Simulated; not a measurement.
# Σ3 (111) boundary in bcc Nb with Ti (substitutional): structure and resistance

How much does the Σ3 (111) boundary in bcc Nb with Ti (substitutional) reflect electrons?

Main program and level: unnamed code; plane-wave DFT, PBE, PAW files; relaxation of a bicrystal slab with its lowest layers held; PAW set soft_1, in the first sound run; inputs show where later runs differ.

### Step 1. The starting structure

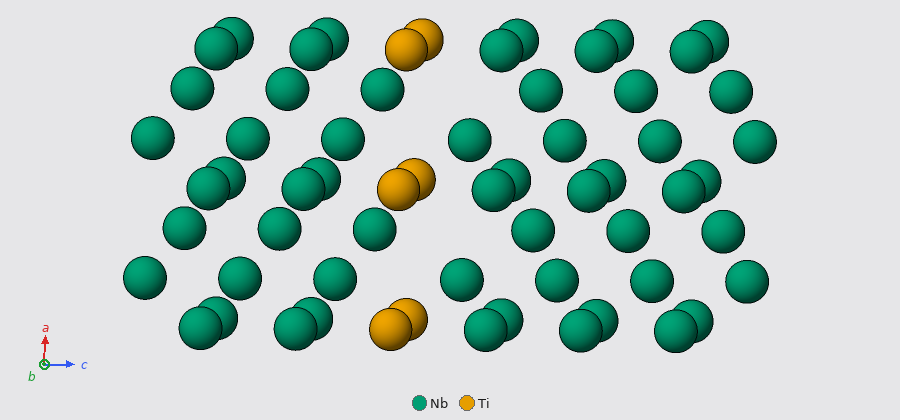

Start, viewed from the side, with the c axis across the page; niobium teal, titanium orange. 2×1×1 cells are drawn. Some periodic images of atoms are drawn too.

The cell holds 19 atoms: 18 Nb and 1 Ti. Its edges and angles: a = 4.676 Å, b = 4.676 Å, c = 29.134 Å, α = 90.0°, β = 90.0°, γ = 120.0°. It derives from Nb. built on the (1 1 1) plane; 2 overlapping atoms removed and the grains opened by 0 Å. Vacuum lies along c.

### Step 2. Relaxing the bicrystal

The boundary is built by mirroring the lower grain in the boundary plane and removing any atoms that overlap; then the Ti is put in at the boundary. A thin bicrystal slab is relaxed first, with the lowest layers held and the upper grain free to shift and open.

input.yaml reads:

```yaml
crystal:
  lattice:
    - [4.6758143013, 0.0, 0.0]
    - [-2.3379071506, 4.0493739683, 0.0]
    - [0.0, 0.0, 29.1344853525]
  atoms:
    - { symbol: Nb, position: [0.3333333334, 0.6666666667, 0.1716179277] }
    - { symbol: Nb, position: [0.6666666667, 0.3333333334, 0.2043779571] }
    - { symbol: Nb, position: [1.0e-10, 0.0, 0.2371379865] }
    - { symbol: Nb, position: [0.3333333334, 0.6666666667, 0.269898016] }
    - { symbol: Nb, position: [0.6666666667, 0.3333333334, 0.3026580454] }
    - { symbol: Nb, position: [0.0, 0.0, 0.3354180748] }
    - { symbol: Nb, position: [0.3333333334, 0.6666666667, 0.3681781042] }
    - { symbol: Nb, position: [0.6666666667, 0.3333333333, 0.4009381337] }
    - { symbol: Ti, position: [0.0, 0.0, 0.4336981631] }
    - { symbol: Nb, position: [0.3333333334, 0.6666666667, 0.4992182219] }
    - { symbol: Nb, position: [0.0, 0.0, 0.5319782514] }
    - { symbol: Nb, position: [0.6666666667, 0.3333333334, 0.5647382808] }
    - { symbol: Nb, position: [0.3333333334, 0.6666666667, 0.5974983102] }
    - { symbol: Nb, position: [1.0e-10, 0.0, 0.6302583397] }
    - { symbol: Nb, position: [0.6666666667, 0.3333333334, 0.6630183691] }
    - { symbol: Nb, position: [0.3333333334, 0.6666666667, 0.6957783985] }
    - { symbol: Nb, position: [1.0e-10, 1.0e-10, 0.7285384279] }
    - { symbol: Nb, position: [0.6666666668, 0.3333333334, 0.7612984574] }
    - { symbol: Nb, position: [0.3333333335, 0.6666666668, 0.7940584868] }
kpoints:
  mp_grid: { grid: [6, 6, 1] }
hamiltonian:
  xc: pbe
  pseudopotentials: { kind: paw, paw: { folder: soft_1 } }
scf:
  occupations: { method: fermi_dirac, width: 0.1 }
relax:
  f_tol: 0.03
  max_steps: 80
  constraints: [{ sites: [0, 1, 2, 3] }]
```

Started as:

```sh
$ dft run input.yaml --threads 4 --pin off --max-ram 15360MiB --backend cpu --events-out ev --progress --plain --runs-dir out
```

Numbers of over 12 decimals in the logs are rounded to 6 here.

The program printed:

```text
Engine: dft, aarch64-unknown-linux-gnu
Pseudopotentials: kind: paw
Pseudopotential: Nb, paw, valence charge 13, recommended cutoff 420 eV (normal), soft_1/Nb.paw
Pseudopotential: Ti, paw, valence charge 12, recommended cutoff 420 eV (normal), soft_1/Ti.paw
Functional definition: PBE
  parameter kappa = 0.804
  parameter beta = 0.066725
  exchange = pbe_x(kappa = kappa, mu = beta*pi^2/3)
  correlation = pbe_c(beta = beta)
Crystal: 19 atoms, lattice volume = 551.636 Å³
Basis set: ecut = 420 eV, 10807 PW (Γ), exchange–correlation on 64×64×400 points (8 copies of the dense FFT grid, shifted against one another)
Bands: 148, of which v1, the nominal top of the filled ones, is band 123 counted from 1 (122 counted from 0)
Symmetry: 6 space group operations
Space group: P3m1 (ITA 156), of the structure as read, at distance tolerance 8.2e-5 Å
k-points: 7 of 36 (time reversal used)
Non-local potential: Nb, projectors of the file, l = 0: 3, l = 1: 2, l = 2: 2, l = 3: 1
Non-local potential: Ti, projectors of the file, l = 0: 3, l = 1: 2, l = 2: 3, l = 3: 1
PAW form: soft (Blöchl's): semilocal exchange-correlation on the pseudo side does not see the compensation charge
PAW one-centre angular grid: Nb, 590 points (default); XC on 64 Gauss nodes
PAW one-centre angular grid: Ti, 590 points (default); XC on 64 Gauss nodes
Initial density: superposition of atomic densities (neutral atoms: chi_scale 0, normalization atom)
Initial wavefunctions: pseudopotential atomic-orbital guess
Functional: x = pbe(κ = 0.804, μ = 0.219515), c = pbe(β = 0.066725)
SCF iter   1: F=—  HF=-84450.562269 eV  |F-HF|=—  |Δ(HF+E_count)|=         —  Δρ=7.77e-2  dr2=3.41e2  ethr=3.10e-3  ⟨swp⟩=8.7  Hψ=4700  notcnv=0
preconditioner: auto → LDOS  [metal: Δε(μ)=0.024 eV  Ē_g=3.543 eV  σ=0.100 eV  W_gap=0.06  n_scr=124 (ndim 8)  ℏωp=15.3 eV  f_vac=0.279  D(μ)=21.20/eV (n_scr^D=138)  β→1.0]
SCF iter   2: F=—  HF=-84446.035719 eV  |F-HF|=—  |Δ(HF+E_count)|=    4.53e0  Δρ=8.40e-2  dr2=6.18e2  ethr=3.10e-3  ⟨swp⟩=10.4  Hψ=5375  notcnv=0  defer=4
SCF iter   3: F=—  HF=-84433.539941 eV  |F-HF|=—  |Δ(HF+E_count)|=    1.25e1  Δρ=2.10e-2  dr2=1.39e1  ethr=3.10e-3  ⟨swp⟩=10.0  Hψ=3389  notcnv=0  defer=2
SCF iter   4: F=—  HF=-84432.798654 eV  |F-HF|=—  |Δ(HF+E_count)|=   7.41e-1  Δρ=5.92e-3  dr2=1.18e0  ethr=3.10e-3  ⟨swp⟩=4.4  Hψ=1658  notcnv=0  defer=2
SCF iter   5: F=—  HF=-84432.775193 eV  |F-HF|=—  |Δ(HF+E_count)|=   2.35e-2  Δρ=3.02e-3  dr2=5.61e-1  ethr=4.80e-4  ⟨swp⟩=6.9  Hψ=1841  notcnv=0  defer=3
SCF iter   6: F=—  HF=-84432.763541 eV  |F-HF|=—  |Δ(HF+E_count)|=   1.17e-2  Δρ=8.48e-4  dr2=5.41e-3  ethr=2.28e-4  ⟨swp⟩=2.0  Hψ=1381  notcnv=0
SCF iter   7: F=—  HF=-84432.762156 eV  |F-HF|=—  |Δ(HF+E_count)|=   1.39e-3  Δρ=2.62e-4  dr2=6.03e-4  ethr=2.20e-6  ⟨swp⟩=2.7  Hψ=1928  notcnv=0
SCF iter   8: F=—  HF=-84432.762311 eV  |F-HF|=—  |Δ(HF+E_count)|=   1.55e-4  Δρ=9.50e-5  dr2=2.58e-4  ethr=2.45e-7  ⟨swp⟩=2.1  Hψ=1853  notcnv=0
SCF iter   9: F=-84432.762306 eV  HF=-84432.762320 eV  |F-HF|=1.39e-5  |Δ(HF+E_count)|=   8.61e-6  Δρ=3.45e-5  dr2=2.20e-5  ethr=9.15e-9  ⟨swp⟩=3.9  Hψ=3726  notcnv=0
SCF 1 converged in 9 iterations: F = -84432.762306 eV  dr2 = 2.20e-5
  greatest PAW one-centre occupation: 0.999 electrons in one spin orbital (limit 2), on the Ti atom at site 8 (counted from 0), in its partial waves of l = 0
relax step   1: F+E_penalty+E_count = -84432.76230574 eV  Δ(F+E_penalty+E_count) = +0.000e0 eV  max|allowed force component| = 1.770e0 eV/Å  Δτ_max = 0.0000 Å  (9 SCF iters, dr2 threshold 2.25e-5 eV, accepted)
Initial density: handed on by an earlier stage of this run
Initial wavefunctions: those handed on with the density
iter 1 solved again at ethr=2.52e-3 eV; its pass at ethr=3.10e-3 eV (dr2=6.20e0 eV) is discarded
SCF iter   1: F=—  HF=-84433.592512 eV  |F-HF|=—  |Δ(HF+E_count)|=         —  Δρ=1.30e-2  dr2=6.66e0  ethr=2.52e-3  ⟨swp⟩=1.3  Hψ=3920  notcnv=0
preconditioner: auto → LDOS  [metal: Δε(μ)=0.015 eV  Ē_g=2.968 eV  σ=0.100 eV  W_gap=0.04  n_scr=124 (ndim 8)  ℏωp=15.3 eV  f_vac=0.289  D(μ)=29.41/eV (n_scr^D=274)  β→1.0]
SCF iter   2: F=—  HF=-84433.384533 eV  |F-HF|=—  |Δ(HF+E_count)|=   2.08e-1  Δρ=3.53e-3  dr2=2.76e-1  ethr=2.52e-3  ⟨swp⟩=2.4  Hψ=1103  notcnv=0
SCF iter   3: F=—  HF=-84433.382081 eV  |F-HF|=—  |Δ(HF+E_count)|=   2.45e-3  Δρ=1.81e-3  dr2=5.73e-2  ethr=1.12e-4  ⟨swp⟩=2.0  Hψ=1609  notcnv=0
SCF iter   4: F=—  HF=-84433.374584 eV  |F-HF|=—  |Δ(HF+E_count)|=   7.50e-3  Δρ=5.18e-4  dr2=3.47e-3  ethr=2.33e-5  ⟨swp⟩=2.0  Hψ=1711  notcnv=0
SCF iter   5: F=—  HF=-84433.374084 eV  |F-HF|=—  |Δ(HF+E_count)|=   5.00e-4  Δρ=1.27e-4  dr2=1.71e-4  ethr=1.41e-6  ⟨swp⟩=3.0  Hψ=1926  notcnv=0
SCF iter   6: F=-84433.374099 eV  HF=-84433.374117 eV  |F-HF|=1.73e-5  |Δ(HF+E_count)|=   3.27e-5  Δρ=4.36e-5  dr2=3.04e-5  ethr=4.07e-8  ⟨swp⟩=3.0  Hψ=3749  notcnv=0
SCF 2 converged in 6 iterations: F = -84433.374099 eV  dr2 = 3.04e-5
relax step   2: F+E_penalty+E_count = -84433.37409939 eV  Δ(F+E_penalty+E_count) = -6.118e-1 eV  max|allowed force component| = 6.461e-1 eV/Å  Δτ_max = 0.1948 Å  (6 SCF iters, dr2 threshold 1.00e-4 eV, accepted)
SCF iter   1: F=—  HF=-84434.248330 eV  |F-HF|=—  |Δ(HF+E_count)|=         —  Δρ=2.08e-2  dr2=2.73e1  ethr=3.10e-3  ⟨swp⟩=7.0  Hψ=2783  notcnv=0
preconditioner: auto → LDOS  [metal: Δε(μ)=0.014 eV  Ē_g=3.002 eV  σ=0.100 eV  W_gap=0.03  n_scr=124 (ndim 8)  ℏωp=15.3 eV  f_vac=0.294  D(μ)=27.49/eV (n_scr^D=242)  β→1.0]
SCF iter   2: F=—  HF=-84433.773249 eV  |F-HF|=—  |Δ(HF+E_count)|=   4.75e-1  Δρ=5.07e-3  dr2=5.92e-1  ethr=3.10e-3  ⟨swp⟩=2.0  Hψ=1290  notcnv=0
SCF iter   3: F=—  HF=-84433.767114 eV  |F-HF|=—  |Δ(HF+E_count)|=   6.14e-3  Δρ=3.08e-3  dr2=1.43e-1  ethr=2.41e-4  ⟨swp⟩=2.3  Hψ=1922  notcnv=0
SCF iter   4: F=—  HF=-84433.746623 eV  |F-HF|=—  |Δ(HF+E_count)|=   2.05e-2  Δρ=6.18e-4  dr2=7.99e-3  ethr=5.81e-5  ⟨swp⟩=2.1  Hψ=1666  notcnv=0
SCF iter   5: F=—  HF=-84433.746004 eV  |F-HF|=—  |Δ(HF+E_count)|=   6.18e-4  Δρ=1.98e-4  dr2=7.60e-4  ethr=3.25e-6  ⟨swp⟩=3.0  Hψ=1886  notcnv=0
SCF iter   6: F=—  HF=-84433.745982 eV  |F-HF|=—  |Δ(HF+E_count)|=   2.17e-5  Δρ=6.55e-5  dr2=7.17e-5  ethr=3.09e-7  ⟨swp⟩=2.0  Hψ=1811  notcnv=0
SCF iter   7: F=-84433.745980 eV  HF=-84433.745982 eV  |F-HF|=1.93e-6  |Δ(HF+E_count)|=   9.83e-8  Δρ=1.84e-5  dr2=4.68e-6  ethr=1.06e-8  ⟨swp⟩=5.0  Hψ=3122  notcnv=0
SCF 3 converged in 7 iterations: F = -84433.745980 eV  dr2 = 4.68e-6
relax step   3: F+E_penalty+E_count = -84433.74598036 eV  Δ(F+E_penalty+E_count) = -3.719e-1 eV  max|allowed force component| = 4.359e-1 eV/Å  Δτ_max = 0.1945 Å  (7 SCF iters, dr2 threshold 2.61e-5 eV, accepted)
[... from here on, the SCF cycles and remarks between the steps are left out ...]
relax step   4: F+E_penalty+E_count = -84434.01369228 eV  Δ(F+E_penalty+E_count) = -2.677e-1 eV  max|allowed force component| = 2.433e-1 eV/Å  Δτ_max = 0.1947 Å  (7 SCF iters, dr2 threshold 2.53e-5 eV, accepted)
relax step   5: F+E_penalty+E_count = -84434.20541038 eV  Δ(F+E_penalty+E_count) = -1.917e-1 eV  max|allowed force component| = 3.176e-1 eV/Å  Δτ_max = 0.1945 Å  (7 SCF iters, dr2 threshold 1.84e-5 eV, accepted)
relax step   6: F+E_penalty+E_count = -84434.36085924 eV  Δ(F+E_penalty+E_count) = -1.554e-1 eV  max|allowed force component| = 2.494e-1 eV/Å  Δτ_max = 0.2000 Å  (7 SCF iters, dr2 threshold 3.14e-5 eV, accepted)
relax step   7: F+E_penalty+E_count = -84434.46189089 eV  Δ(F+E_penalty+E_count) = -1.010e-1 eV  max|allowed force component| = 9.635e-2 eV/Å  Δτ_max = 0.1925 Å  (7 SCF iters, dr2 threshold 3.84e-5 eV, accepted)
relax step   8: F+E_penalty+E_count = -84434.49561247 eV  Δ(F+E_penalty+E_count) = -3.372e-2 eV  max|allowed force component| = 2.048e-1 eV/Å  Δτ_max = 0.2000 Å  (8 SCF iters, dr2 threshold 1.39e-6 eV, accepted)
relax step   9: F+E_penalty+E_count = -84434.50215453 eV  Δ(F+E_penalty+E_count) = -6.542e-3 eV  max|allowed force component| = 1.687e-1 eV/Å  Δτ_max = 0.1032 Å  (6 SCF iters, dr2 threshold 6.26e-6 eV, accepted)
relax step  10: F+E_penalty+E_count = -84434.50532511 eV  Δ(F+E_penalty+E_count) = -3.171e-3 eV  max|allowed force component| = 2.470e-1 eV/Å  Δτ_max = 0.0805 Å  (6 SCF iters, dr2 threshold 1.93e-5 eV, accepted)
relax step  11: F+E_penalty+E_count = -84434.51026579 eV  Δ(F+E_penalty+E_count) = -4.941e-3 eV  max|allowed force component| = 3.197e-2 eV/Å  Δτ_max = 0.0727 Å  (5 SCF iters, dr2 threshold 4.14e-5 eV, accepted)
relax step  12: F+E_penalty+E_count = -84434.51027299 eV  Δ(F+E_penalty+E_count) = -7.201e-6 eV  max|allowed force component| = 3.318e-2 eV/Å  Δτ_max = 0.0000 Å  (4 SCF iters, accepted)
SCF iter   1: F=—  HF=-84434.512265 eV  |F-HF|=—  |Δ(HF+E_count)|=         —  Δρ=9.44e-4  dr2=3.73e-2  ethr=1.46e-4  ⟨swp⟩=2.0  Hψ=1740  notcnv=0
preconditioner: auto → LDOS  [metal: Δε(μ)=0.010 eV  Ē_g=3.139 eV  σ=0.100 eV  W_gap=0.02  n_scr=124 (ndim 8)  ℏωp=15.3 eV  f_vac=0.325  D(μ)=24.02/eV (n_scr^D=194)  β→1.0]
SCF iter   2: F=—  HF=-84434.510869 eV  |F-HF|=—  |Δ(HF+E_count)|=   1.40e-3  Δρ=2.64e-4  dr2=5.40e-4  ethr=1.52e-5  ⟨swp⟩=1.1  Hψ=1198  notcnv=0
SCF iter   3: F=—  HF=-84434.510907 eV  |F-HF|=—  |Δ(HF+E_count)|=   3.77e-5  Δρ=1.57e-4  dr2=3.11e-4  ethr=2.19e-7  ⟨swp⟩=2.9  Hψ=1989  notcnv=0
SCF iter   4: F=—  HF=-84434.510842 eV  |F-HF|=—  |Δ(HF+E_count)|=   6.44e-5  Δρ=3.03e-5  dr2=6.97e-6  ethr=1.26e-7  ⟨swp⟩=2.1  Hψ=1788  notcnv=0
SCF iter   5: F=—  HF=-84434.510912 eV  |F-HF|=—  |Δ(HF+E_count)|=   6.93e-5  Δρ=8.84e-6  dr2=1.00e-6  ethr=2.83e-9  ⟨swp⟩=3.0  Hψ=2043  notcnv=0
SCF iter   6: F=-84434.510912 eV  HF=-84434.510912 eV  |F-HF|=4.34e-8  |Δ(HF+E_count)|=   9.75e-8  Δρ=2.83e-6  dr2=9.80e-8  ethr=4.07e-11  ⟨swp⟩=3.3  Hψ=4190  notcnv=0
SCF 13 converged in 6 iterations: F = -84434.510912 eV  dr2 = 9.80e-8
relax step  13: F+E_penalty+E_count = -84434.51091160 eV  Δ(F+E_penalty+E_count) = -6.386e-4 eV  max|allowed force component| = 1.438e-2 eV/Å  Δτ_max = 0.0308 Å  (6 SCF iters, accepted)
SCF converged after 6 iterations
Free energy (F): -84434.510912 eV
Harris-Foulkes:  -84434.510912 eV  (|F-HF|=4.34e-8)
Internal energy: -84433.714849 eV  (E = F + TS)
E sigma→0 (E₀):  -84434.112880 eV
Entropy (-TS):   -0.796062 eV (-41.898 meV/atom)
Fermi energy:    9.630748 eV
--- Per-component energies (eV) ---
  E_band       = -3343.366051
  E_kinetic    = 6992.465235
  E_local      = -214886.139245  (includes V_loc(G=0)·N_el)
  E_nonlocal   = 1779.381764
  E_hartree    = 104408.729111
  E_xc         = -3092.291878
  E_vxc        = -3747.800745  (∫ρ·V_xc dr)
  E_paw        = -56525.036333  (= ΣΔE_a)
  E_vpaw       = -2298.735572  (= ΣTr[D̂ρ^β])
  E_aug_tail   = 0.000673  (compensation charges beyond the density's cutoff)
  E_ewald      = 76889.175824
  E_smearing   = -0.796062  (= −TS)
  E_closure    = 0.000000  (closes the sum)
  Σ components = -84434.510912   (vs F -84434.510912, Δ=0.00e0)
--- Forces (eV/Å), atoms counted from 1 ---
  atom   1  Nb     0.00000000     0.00000000     1.63033925
  atom   2  Nb    -0.00000000    -0.00000000     0.11397825
  atom   3  Nb    -0.00000000    -0.00000000    -1.14843098
  atom   4  Nb     0.00000000     0.00000000    -0.60392592
  atom   5  Nb     0.00000000     0.00000000     0.00758818
  atom   6  Nb     0.00000000    -0.00000000    -0.00230813
  atom   7  Nb     0.00000000    -0.00000000    -0.00687627
  atom   8  Nb     0.00000000     0.00000000     0.00495865
  atom   9  Ti    -0.00000000    -0.00000000    -0.00096663
  atom  10  Nb    -0.00000000    -0.00000000    -0.00253441
  atom  11  Nb     0.00000000    -0.00000000    -0.00212478
  atom  12  Nb     0.00000000     0.00000000     0.00351810
  atom  13  Nb     0.00000000    -0.00000000     0.00152814
  atom  14  Nb     0.00000000    -0.00000000    -0.00615036
  atom  15  Nb     0.00000000     0.00000000     0.01065681
  atom  16  Nb     0.00000000     0.00000000     0.01438166
  atom  17  Nb     0.00000000    -0.00000000    -0.00569399
  atom  18  Nb     0.00000000    -0.00000000     0.00447476
  atom  19  Nb     0.00000000     0.00000000    -0.01234056
  max |Σ_I F_I| component: 7.18e-5 eV/Å
--- Relaxed structure (13 steps of the walk, 13 accepted, 0 SCFs on fresh bases) ---
  F+E_penalty+E_count = -84434.51091160 eV   max|allowed force component| = 1.438e-2 eV/Å
  atoms:
    - { symbol: Nb, position: [0.333333, 0.666667, 0.171618] }
    - { symbol: Nb, position: [0.666667, 0.333333, 0.204378] }
    - { symbol: Nb, position: [4.367932278142817e-18, 1.6719584547849462e-17, 0.237138] }
    - { symbol: Nb, position: [0.333333, 0.666667, 0.269898] }
    - { symbol: Nb, position: [0.666667, 0.333333, 0.302325] }
    - { symbol: Nb, position: [0, 0, 0.330482] }
    - { symbol: Nb, position: [0.333333, 0.666667, 0.368634] }
    - { symbol: Nb, position: [0.666667, 0.333333, 0.420196] }
    - { symbol: Ti, position: [0, 0, 0.415898] }
    - { symbol: Nb, position: [0.333333, 0.666667, 0.465062] }
    - { symbol: Nb, position: [0, 0, 0.502861] }
    - { symbol: Nb, position: [0.666667, 0.333333, 0.531002] }
    - { symbol: Nb, position: [0.333333, 0.666667, 0.564327] }
    - { symbol: Nb, position: [4.3679322781428136e-18, 1.6719584547849456e-17, 0.597807] }
    - { symbol: Nb, position: [0.666667, 0.333333, 0.629880] }
    - { symbol: Nb, position: [0.333333, 0.666667, 0.661457] }
    - { symbol: Nb, position: [1.327800943371112e-17, 1.396157218888986e-17, 0.698049] }
    - { symbol: Nb, position: [0.666667, 0.333333, 0.725413] }
    - { symbol: Nb, position: [0.333333, 0.666667, 0.750047] }
```

Elapsed: 3.5 min, on 4 threads of Arm Neoverse V1, shared host; peak memory 1.8 GiB; 14 min of CPU time.

Step by step:

```tsv
step	energy less that of the first step (eV)	largest force component (eV/Å)
1	0.0000	1.7702
2	-0.6118	0.6461
3	-0.9837	0.4359
4	-1.2514	0.2433
5	-1.4431	0.3176
6	-1.5986	0.2494
7	-1.6996	0.0964
8	-1.7333	0.2048
9	-1.7398	0.1687
10	-1.7430	0.2470
11	-1.7480	0.0320
12	-1.7480	0.0332
13	-1.7486	0.0144
```

Forces are held to the 6 operations that the run works with; a distortion that breaks them can't arise in this run.

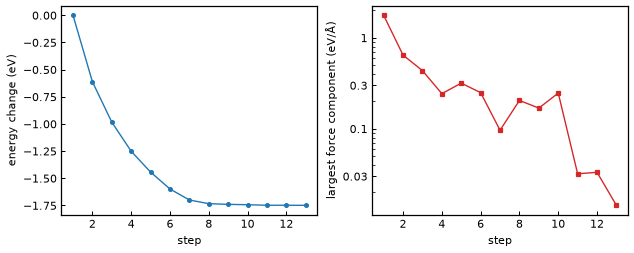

Energy and largest force along the relaxation.

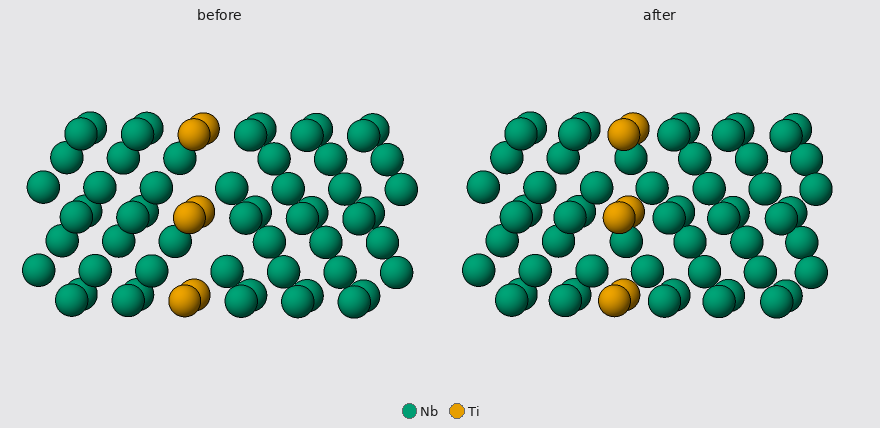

The structure before and after the relaxation, drawn at the same scale.

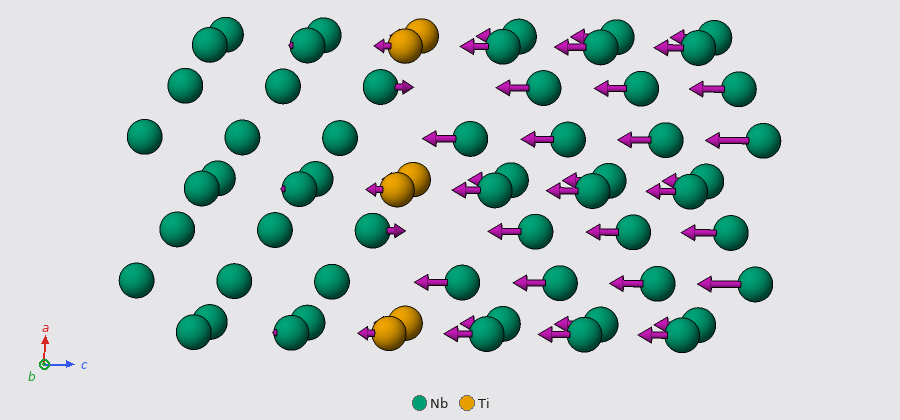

Displacements in the relaxation, scaled; the longest in the cell stands for 1.28 Å. 2×1×1 cells are drawn. Some periodic images of atoms are drawn too.

The atoms that moved most (Å):

```tsv
atom	dx	dy	dz	length
Nb19	0.000	0.000	-1.282	1.282
Nb18	0.000	0.000	-1.046	1.046
Nb16	0.000	0.000	-1.000	1.000
Nb10	0.000	0.000	-0.995	0.995
Nb12	0.000	0.000	-0.983	0.983
Nb13	0.000	0.000	-0.966	0.966
Nb15	0.000	0.000	-0.965	0.965
Nb14	0.000	0.000	-0.945	0.945
```

Numbers from this step:

| Property | Result |
| --- | --- |
| free energy | -84434.5109 eV |
| energy at zero smearing | -84434.1129 eV |
| Fermi energy | 9.631 eV |

The largest force component on a free atom ends at 0.014 eV/Å, under the tolerance of 0.03, after 13 steps.

(Part 1 of 2 ends here.)

[Logs are printed without paths, hosts, clocks, repeated set-up lines and the standing remarks that a program may print on its own settings, such as how far it seeks lower states.]

[Hosts, paths, dates, database ids (printed as entryN), source tags and the programs' standing remarks are cut or masked in the printed files.]
